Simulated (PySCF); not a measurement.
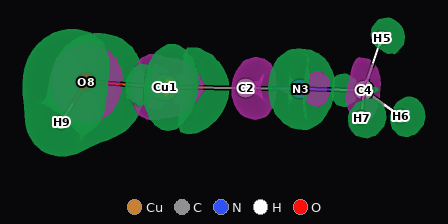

*Cu(CNMe)(OH) (C2H4CuNO). Fukui function f⁻ = ρ(N) − ρ(N−1) at fixed geometry, surfaces at ±0.02 e/Å³ (green positive, purple negative).*

PySCF calculation, PBE0/def2-SVPD, gas phase; geometry: GFN2-xTB. This is a single-reference result, which may miss multireference character in this system. No frequency check shows the geometry to be a minimum.

Input

```python
import numpy as np
from pyscf import gto, scf, dft
from pyscf.scf import atom_ks, atom_hf
from scipy.linalg import block_diag

def solve(mol, dm0=None, hcore=None):
    mf = (dft.UKS if mol.spin else dft.RKS)(mol, xc='pbe0')
    mf.grids.level = 3
    mf = mf.density_fit(auxbasis='def2-universal-jkfit')
    mf.conv_tol, mf.max_cycle = 1e-8, 80
    if hcore is not None:
        mf.get_hcore = lambda *args: hcore
    mf.kernel(dm0)
    if not mf.converged:
        mf = mf.newton().run(mf.mo_coeff, mf.mo_occ, max_cycle=30)
    assert mf.converged, 'SCF not converged'
    return mf

mol = gto.M(atom='''
Cu    -0.91365     0.00013    -0.00006
C      0.83109     0.00597     0.00033
N      1.99747     0.00120     0.00044
C      3.38582    -0.00918    -0.00032
H      3.75645     1.01375     0.08673
H      3.74732    -0.44828    -0.93215
H      3.74665    -0.59916     0.84430
O     -2.61368     0.09400    -0.00004
H     -3.12878    -0.71126    -0.00011
''', basis='def2-svpd', charge=0, spin=0, verbose=4)
mf = solve(mol)
out = dict(e0=mf.e_tot, dm0=mf.make_rdm1(), c=mf.mo_coeff, occ=mf.mo_occ, eps=mf.mo_energy)
for name, dq, spin in [('cation', 1, 1), ('anion', -1, 1)]:
    ion = mol.copy().set(charge=mol.charge + dq, spin=spin).build()
    mi = solve(ion)
    if spin and dq > 0 and mol.nao < 130:
        c, _, stable, _ = mi.stability(return_status=True)
        if not stable:
            mi = solve(ion, mi.make_rdm1(c, mi.mo_occ))
    print(name, 'vertical energy change / eV', (mi.e_tot - mf.e_tot) * 27.211386)
    out.update({'e_' + name: mi.e_tot, 'dm_' + name: mi.make_rdm1(), 's2_' + name: mi.spin_square()[0], 'eps_' + name: mi.mo_energy, 'occ_' + name: mi.mo_occ})
# spherically averaged free atoms, for the promolecule
atm = atom_ks.get_atm_nrks(mol, xc='pbe0')
pro = block_diag(*[(atm[a[0]][2] * atm[a[0]][3]) @ atm[a[0]][2].T for a in mol._atom])
np.savez('result.npz', pro=pro, **out)
```

Run with:

```sh
OMP_NUM_THREADS=1 python input.py
```

The run took 2.6 min on 1 thread of Arm Neoverse V2, with other jobs on the host, peak memory 0.71 GiB.

Partitions, critical points and surface values were worked out afterwards from this run's density.

### On which atoms does the density change most on removal of an electron?

f⁻ (Hirshfeld-condensed) is largest on O8 (0.34) and Cu1 (0.30); the vertical ionisation energy is 8.33 eV (the stability of the cation's solution wasn't checked). Condensed values hint at sites of electrophilic attack but needn't mark the atom that reacts. Shares this close don't rank the sites. Orbital relaxation makes it negative in places (0.27 e in all).

```json
{"atom": "Cu1", "f⁻": "+0.30", "charge": "+0.28"}
{"atom": "C2", "f⁻": "+0.05", "charge": "−0.06"}
{"atom": "N3", "f⁻": "+0.08", "charge": "−0.01"}
{"atom": "C4", "f⁻": "+0.03", "charge": "−0.02"}
{"atom": "H5", "f⁻": "+0.03", "charge": "+0.07"}
{"atom": "H6", "f⁻": "+0.03", "charge": "+0.07"}
{"atom": "H7", "f⁻": "+0.03", "charge": "+0.07"}
{"atom": "O8", "f⁻": "+0.34", "charge": "−0.50"}
{"atom": "H9", "f⁻": "+0.12", "charge": "+0.09"}
```
